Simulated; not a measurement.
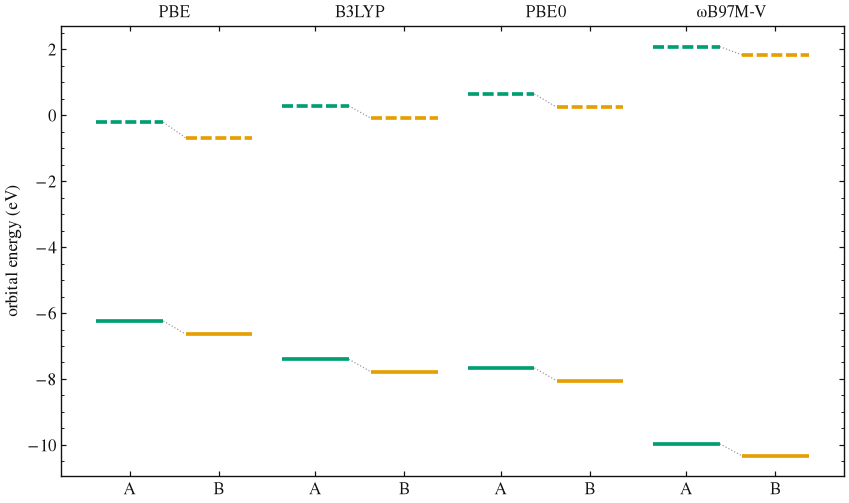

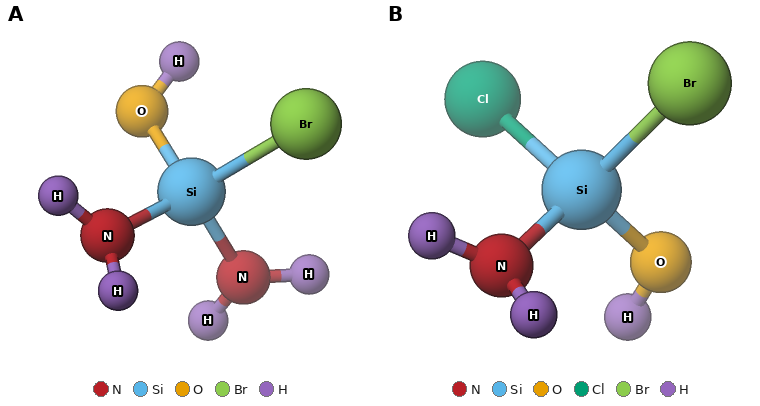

One change: A, SiN₂H₅OBr (SMILES N[Si](N)(O)Br), becomes B, SiNH₃OBrCl (SMILES N[Si@@](O)(Cl)Br). NH₂ on Si is replaced by Cl. HOMO (solid) and LUMO (dashed) computed in def2-TZVPP at PBE0-D4/def2-TZVP geometries, both minima by their frequencies, gas phase. Empty levels above zero depend strongly on the basis.

Q: What does the change do to HOMO and LUMO?

A: PBE: the HOMO falls by 0.40 eV, the LUMO falls by 0.47 eV, and the separation goes from 6.02 to 5.95 eV. B3LYP: the HOMO falls by 0.38 eV, the LUMO falls by 0.38 eV, and the separation goes from 7.68 to 7.69 eV. PBE0: the HOMO falls by 0.39 eV, the LUMO falls by 0.40 eV, and the separation goes from 8.31 to 8.30 eV. ωB97M-V: the HOMO falls by 0.36 eV, the LUMO falls by 0.25 eV, and the separation goes from 12.04 to 12.16 eV.

Q: Do the functionals agree on the effect?

A: They agree on the direction for both levels; the HOMO shift lies between −0.40 and −0.36 eV and the LUMO shift between −0.47 and −0.25 eV, while the separations themselves differ by up to 6.2 eV between functionals.
